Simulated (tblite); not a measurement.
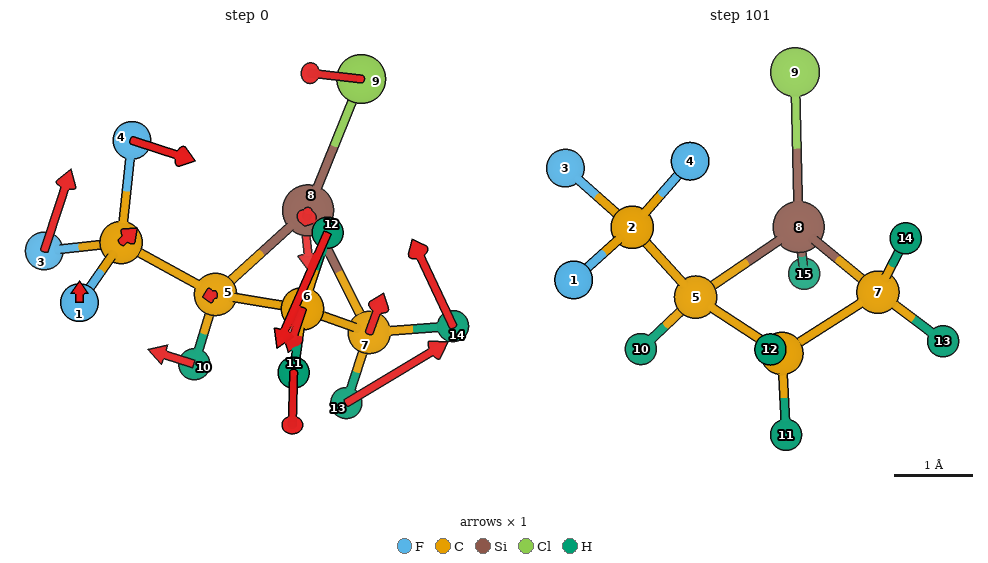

The structure of C$_{4}$H$_{6}$ClF$_{3}$Si before (left) and after (right) a relaxation, at one scale. The red arrows give the displacements, at their true length.

The picture is a ball-and-stick view, seen at a tilt.

The calculation used GFN2-xTB geometry optimisation, gas phase (tblite 0.8.0). 

**Describe what moved and what it gained.**

The largest moves after the best rigid fit, 1.69 Å, are those of H12 and H13. By element the largest moves are H 1.69 Å, Cl 1.60 Å, F 1.22 Å, C 0.69 Å, Si 0.36 Å. Some distances before and after: C5–C7 2.048 → 2.366 Å, C5–Si8 1.844 → 1.932 Å, Si8–Cl9 2.080 → 1.996 Å, C2–F3 1.417 → 1.347 Å. Among the angles between lasting bonds that change: C5–C6–C7 84.3° → 100.0°, H11–C6–H12 119.4° → 108.3°, C5–Si8–C7 66.6° → 76.0°. Groups turn about C5–C6 by about 70°, C6–C7 by about 65°, C7–Si8 by about 55°. The energy falls by 41.8 kcal/mol in 101 geometry steps.

Cost: the GFN2-xTB geometry optimisation behind this (15 atoms in its input) took 1.4 s of wall time on one thread of Arm Neoverse N1, with a peak memory of 0.18 GiB. The host was shared with other jobs, which can slow a run.
